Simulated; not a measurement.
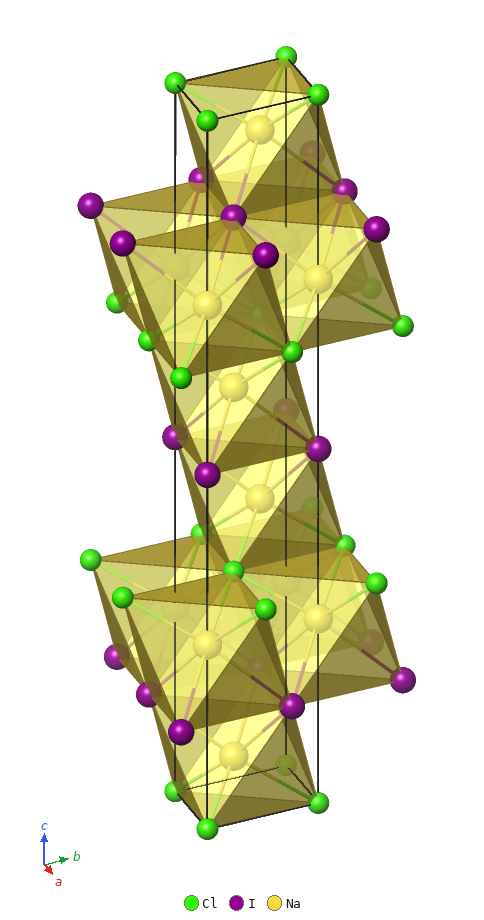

The figure gives a polyhedral picture of the atoms, viewed slightly off an axis. The outline marks the conventional unit cell. Some neighbours outside the box are added.

Na2ICl, space group R-3m (No. 166), a = 4.283 Å, b = 4.283 Å, c = 20.933 Å, α = 90.00°, β = 90.00°, γ = 120.00°. Source of the structure: a structure type filled with these elements by a generator (whether the compound takes this form wasn't checked). Earlier steps of the study may have refined or changed the cell and positions. It was run through an electronic-structure code as a DFT input.

This one geometry was computed with an electronic-structure code (DFT, plane waves, PAW) at three levels of theory: PBE, PBE with spin-orbit coupling and r2SCAN. It was relaxed beforehand with r2SCAN.

### How does the band gap change with the level of theory?

PBE with spin-orbit coupling: a gap of 2.85 eV, direct; PBE: a gap of 3.20 eV, direct; r2SCAN: a gap of 3.87 eV, direct.

### Collect the results in a table.

| level | cutoff (eV) | k-mesh of the run's cell | gap (eV) | pressure (GPa) |
| --- | --- | --- | --- | --- |
| PBE | 420 | 8×8×8 | 3.20 | 0.8 |
| PBE with spin-orbit coupling | 420 | 8×8×8 | 2.85 | 0.8 |
| r2SCAN | 500 | 8×8×8 | 3.87 | 0.0 |

Gaps are taken on the k-mesh, the band path or extra points of each run.

Cost: 3 timed runs behind this (inputs of 4 atoms) took 11 to 77 s of wall time each, on 2 threads of Intel Xeon at 2.7 GHz. For example: PBE band structure, 11 s; r2SCAN single point, 15 s. Launch command: `dft run input.yaml --threads 2 --pin off --max-ram 2211MiB --backend cpu --events-out ev --progress --plain --runs-dir out`. This isn't a like-for-like benchmark. The hosts were shared, and the program was a development build.
